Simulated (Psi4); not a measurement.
**C2H6S (dimethyl sulfide): MP2/cc-pVDZ**

Aim: the vertical singlet–triplet gap of C2H6S (dimethyl sulfide) at MP2/cc-pVDZ, from 2 runs. 

Program for the calculation: Psi4 1.11.

1 further run of the same task is left out (set aside as unsound or not needed).

### 1 Starting point

C2H6S has 9 atoms, charge 0, and is taken as a singlet. SMILES: `CSC`. The coordinates come from a PBE0-D4/def2-TZVP relaxation.

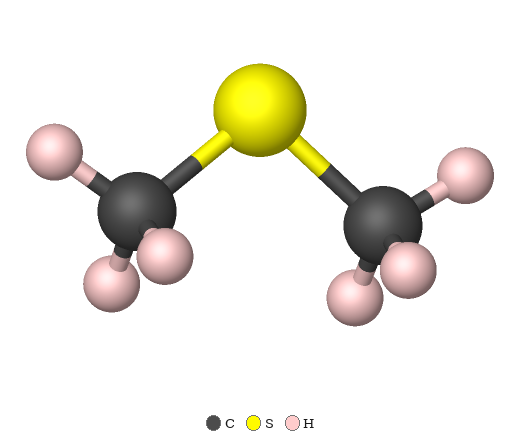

The structure, seen from a chosen angle (carbon dark grey, sulfur yellow, hydrogen pink).

### 2 A single-point energy at MP2/cc-pVDZ

Input file c2h6s.xyz:

```xyz
9
C2H6S
C     -0.474900     1.046900    -0.732500
S      0.826500    -0.185400    -0.836000
C      0.522600    -1.063400     0.700100
H     -1.461300     0.579200    -0.706700
H     -0.404700     1.666000    -1.627400
H     -0.347400     1.684100     0.145100
H     -0.474300    -1.508800     0.710500
H      1.262800    -1.861300     0.767400
H      0.639300    -0.403800     1.562500
```

Input file c2h6s.py:

```python
import psi4

psi4.set_memory(1600000000)
psi4.set_num_threads(1)
psi4.core.set_output_file('output.dat', False)

with open('c2h6s.xyz') as f:
    atoms = ''.join(f.readlines()[2:])
molecule = psi4.geometry('0 1\n' + atoms + 'symmetry c1\nno_reorient\nno_com')

psi4.set_options({
    'basis': 'cc-pVDZ',
    'reference': 'rhf',
    'puream': True,
    'e_convergence': 1e-09,
    'd_convergence': 1e-08,
    'scf_type': 'pk',
    'num_frozen_docc': 7,
    'mp2_type': 'conv',
})

e, wfn = psi4.energy("mp2", return_wfn=True)
print(f'mp2 energy: {e:.10f} Eh')
for k, v in sorted(psi4.core.scalar_variables().items()):
    print(f'{k:45s} {v:18.10f}')
```

The run is started by

```
$ python c2h6s.py
```

output.dat:

```text
[...]
  Running in c1 symmetry.
[...]
  Nuclear repulsion =  111.397065897572247
[...]
  Multiplicity = 1
[...]
  Nalpha       = 17
  Nbeta        = 17
[...]
    Number of basis functions: 76
[...]
   @RHF iter   1:  -476.69424137336165   -4.66738e-01   3.85154e-03 ADIIS/DIIS
[...]
   @RHF iter  10:  -476.75832160061111   -1.69962e-11   6.71861e-09 DIIS
[...]
    Orbital Energies [Eh]
    ---------------------
    Doubly Occupied:
       1A    -91.935597     2A    -11.254896     3A    -11.254879
       4A     -8.939599     5A     -6.621694     6A     -6.620055
       7A     -6.617796     8A     -1.064300     9A     -0.951533
      10A     -0.804799    11A     -0.602255    12A     -0.600732
      13A     -0.576454    14A     -0.561965    15A     -0.492267
      16A     -0.431271    17A     -0.332116
[...]
  @RHF Final Energy:  -476.75832160061111
   => Energetics <=
    Nuclear Repulsion Energy =            111.3970658975722472
    One-Electron Energy =                -876.9863584582549265
    Two-Electron Energy =                 288.8309709600715678
    Total Energy =                       -476.7583216006111115
[...]
 Multipole Moments:
 ------------------------------------------------------------------------------------
     Multipole            Electronic (a.u.)      Nuclear  (a.u.)        Total (a.u.)
 ------------------------------------------------------------------------------------
 L = 1.  Multiply by 2.5417464519 to convert [e a0] to [Debye]
 Dipole X            :        -24.4917636           24.0460091           -0.4457546
 Dipole Y            :          5.5974531           -5.4991030            0.0983501
 Dipole Z            :         24.4906859          -24.0354266            0.4552593
 Magnitude           :                                                    0.6446944
[...]
	SCS-MP2 Total Energy (a.u.)        :  -477.18923609258184
	SOS-MP2 Total Energy (a.u.)        :  -477.15670022319330
	SCSN-MP2 Total Energy (a.u.)       :  -476.93011099098283
[...]
	SOS-PI-MP2 Total Energy (a.u.)     :  -477.22309666029031
[...]
	MP2 Total Energy (a.u.)            :  -477.18791139426202
[...]
```

On the terminal:

```text
mp2 energy: -477.1879113943 Eh
CURRENT CORRELATION ENERGY                         -0.4295897937
CURRENT ENERGY                                   -477.1879113943
CURRENT REFERENCE ENERGY                         -476.7583216006
DD SOLVATION ENERGY                                 0.0000000000
HF KINETIC ENERGY                                 476.7341231605
HF POTENTIAL ENERGY                              -953.4924447611
HF TOTAL ENERGY                                  -476.7583216006
HF VIRIAL RATIO                                     2.0000507588
MP2 CORRELATION ENERGY                             -0.4295897937
MP2 DOUBLES ENERGY                                 -0.4295897937
MP2 OPPOSITE-SPIN CORRELATION ENERGY               -0.3319821855
MP2 SAME-SPIN CORRELATION ENERGY                   -0.0976076082
MP2 SINGLES ENERGY                                  0.0000000000
MP2 TOTAL ENERGY                                 -477.1879113943
NUCLEAR REPULSION ENERGY                          111.3970658976
ONE-ELECTRON ENERGY                              -876.9863584583
PCM POLARIZATION ENERGY                             0.0000000000
PE ENERGY                                           0.0000000000
SCF ITERATION ENERGY                             -476.7583216006
SCF ITERATIONS                                     10.0000000000
SCF TOTAL ENERGY                                 -476.7583216006
SCS(N)-MP2 CORRELATION ENERGY                      -0.1717893904
SCS(N)-MP2 TOTAL ENERGY                          -476.9301109910
SCS-MP2 CORRELATION ENERGY                         -0.4309144920
SCS-MP2 TOTAL ENERGY                             -477.1892360926
SCS-MP2-VDW CORRELATION ENERGY                     -0.4737410015
SCS-MP2-VDW TOTAL ENERGY                         -477.2320626021
SOS-MP2 CORRELATION ENERGY                         -0.3983786226
SOS-MP2 TOTAL ENERGY                             -477.1567002232
SOS-PI-MP2 CORRELATION ENERGY                      -0.4647750597
SOS-PI-MP2 TOTAL ENERGY                          -477.2230966603
TWO-ELECTRON ENERGY                               288.8309709601
```

It took 8.4 s on 1 thread of Intel Xeon at 2.70GHz, shared host; peak memory 0.33 GiB.

### 3 The triplet

c2h6s.xyz is that of step 2.

Input file job.py:

```python
import psi4

psi4.set_memory('1600 MB')
psi4.set_num_threads(1)
psi4.core.set_output_file('output.dat', False)

with open('c2h6s.xyz') as f:
    atoms = ''.join(f.readlines()[2:])
mol = psi4.geometry('0 3\n' + atoms + 'symmetry c1\nno_reorient\nno_com')

psi4.set_options({
    'basis': 'cc-pVDZ',
    'reference': 'uhf',
    'puream': True,
    'e_convergence': 1e-09,
    'd_convergence': 1e-08,
    'scf_type': 'pk',
    'num_frozen_docc': 7,
    'mp2_type': 'conv',
    'maxiter': 100,
})

e, wfn = psi4.energy('mp2', molecule=mol, return_wfn=True)
print(f'mp2 energy: {e:.10f} Eh')
```

The run is started by

```
$ python job.py
```

output.dat:

```text
[...]
  Running in c1 symmetry.
[...]
  Nuclear repulsion =  111.397065897572247
[...]
  Multiplicity = 3
[...]
  Nalpha       = 18
  Nbeta        = 16
[...]
    Number of basis functions: 76
[...]
   @UHF iter   1:  -476.45835646054627   -2.30853e-01   4.57388e-03 ADIIS/DIIS
[...]
   @UHF iter  14:  -476.55625481390308   -3.35376e-12   9.70073e-09 DIIS
[...]
   @S^2 Observed:                2.017807852E+00
[...]
    Orbital Energies [Eh]
    ---------------------
    Alpha Occupied:
       1A    -92.016617     2A    -11.234131     3A    -11.234099
       4A     -9.011735     5A     -6.707502     6A     -6.694367
       7A     -6.685608     8A     -1.116048     9A     -0.965496
      10A     -0.847633    11A     -0.625074    12A     -0.604984
      13A     -0.601928    14A     -0.567016    15A     -0.517600
      16A     -0.484653    17A     -0.431691    18A     -0.113766
    Alpha Virtual:
      19A      0.168164    20A      0.215049    21A      0.230760
      22A      0.236884    23A      0.250086    24A      0.274288
      25A      0.278273    26A      0.507170    27A      0.539934
[...]
  @UHF Final Energy:  -476.55625481390308
   => Energetics <=
    Nuclear Repulsion Energy =            111.3970658975722472
    One-Electron Energy =                -876.0266154130508767
    Two-Electron Energy =                 288.0732947015755485
    Total Energy =                       -476.5562548139030810
  UHF NO Occupations:
  HONO-2 :   16  A 1.9939070
  HONO-1 :   17  A 1.0000000
[...]
 Multipole Moments:
 ------------------------------------------------------------------------------------
     Multipole            Electronic (a.u.)      Nuclear  (a.u.)        Total (a.u.)
 ------------------------------------------------------------------------------------
 L = 1.  Multiply by 2.5417464519 to convert [e a0] to [Debye]
 Dipole X            :        -24.3564080           24.0460091           -0.3103989
 Dipole Y            :          5.5674402           -5.4991030            0.0683372
 Dipole Z            :         24.3526035          -24.0354266            0.3171769
 Magnitude           :                                                    0.4490196
[...]
	SCS-MP2 Total Energy (a.u.)        :  -476.97512227863393
	SOS-MP2 Total Energy (a.u.)        :  -476.94243626292672
	SCSN-MP2 Total Energy (a.u.)       :  -476.72883697683716
[...]
	SOS-PI-MP2 Total Energy (a.u.)     :  -477.00679983776394
[...]
	MP2 Total Energy (a.u.)            :  -476.97613073521103
[...]
```

The script printed:

```text
mp2 energy: -476.9761307352 Eh
```

Run time: 8.7 s. Hardware: 1 thread of Intel Xeon at 2.70GHz, shared host; peak memory 0.34 GiB.

### 4 Summary of results

Level: MP2/cc-pVDZ, 7 core orbitals frozen.

| quantity | value |
| --- | --- |
| singlet: total energy | -477.18791 Eh |
| singlet: HOMO energy (Hartree–Fock orbitals) | -9.04 eV |
| singlet: LUMO energy (Hartree–Fock orbitals) | 4.86 eV |
| singlet: HOMO–LUMO gap (Hartree–Fock orbitals) | 13.90 eV |
| singlet: correlation energy (7 core orbitals frozen) | -429.6 mEh |
| triplet: total energy | -476.97613 Eh |
| triplet: HOMO energy (Hartree–Fock orbitals) (highest over α and β) | -3.10 eV |
| triplet: LUMO energy (Hartree–Fock orbitals) (lowest over α and β) | 0.63 eV |
| triplet: correlation energy (7 core orbitals frozen) | -419.9 mEh |
| triplet: ⟨S²⟩ of the reference determinant | 2.018 |
| vertical energy of the triplet above the singlet | 5.763 eV |

At this shape the triplet lies 5.76 eV (556 kJ/mol) above the singlet.
